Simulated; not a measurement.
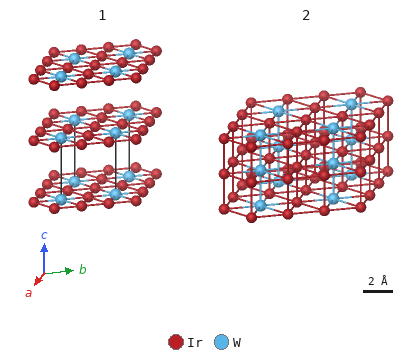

Two geometries of crystalline Ir3W (a generated structure, set up in P6/mmm) (coarse preliminary run), drawn at one scale. One is the start of a relaxation, the other its converged end. A ball-and-stick model of the cell of the calculation, repeated 1 × 1 × 2 with one cell outlined, seen slightly off an axis.

These are results of an electronic-structure code, DFT PBE, scalar-relativistic, plane waves, PAW, not measurements. (plane-wave cutoff 420 eV; k-point mesh 6 × 6 × 4; occupations gaussian; smearing width 0.1 eV; no spin polarisation; cell and atoms relaxed; force threshold 0.04 eV/Å; at most 70 steps)

> Which of the two is the end point?

Structure 2 is the relaxed one. The atoms keep their places relative to the cell (all moves are under 0.005 Å). Cell: a = b 4.007 → 5.355 Å (+33.6 %), c 4.588 → 2.630 Å (−42.7 %). Volume +2.3 %. Near-neighbour distances that change, for instance: Ir–Ir 4.588 → 2.630 Å, W–W 4.588 → 2.630 Å, Ir–W 2.004 → 2.677 Å, Ir–Ir 2.004 → 2.677 Å. The space group stays P6/mmm (No. 191). After 19 accepted moves (21 points after the start) the energy has fallen by 55.248 eV per cell of the calculation. All forces vanish by symmetry, so only the cell relaxes. The pressure goes from 437.50 to −0.07 GPa. The SCF was repeated twice at an unchanged geometry on a basis and grid sized afresh for the cell, which shifted the energy by 1.211 eV per cell of the calculation at most.

The PBE cell relaxation behind this (4 atoms in its input) took 41 s of wall time on one thread of Intel Xeon Platinum 8488C (Sapphire Rapids), with a peak memory of 0.41 GiB. Command: `dft run input.yaml --threads 1 --pin off --max-ram 2560MiB --backend cpu --events-out ev --progress --plain --runs-dir out`. The host was shared, and the program was a development build.
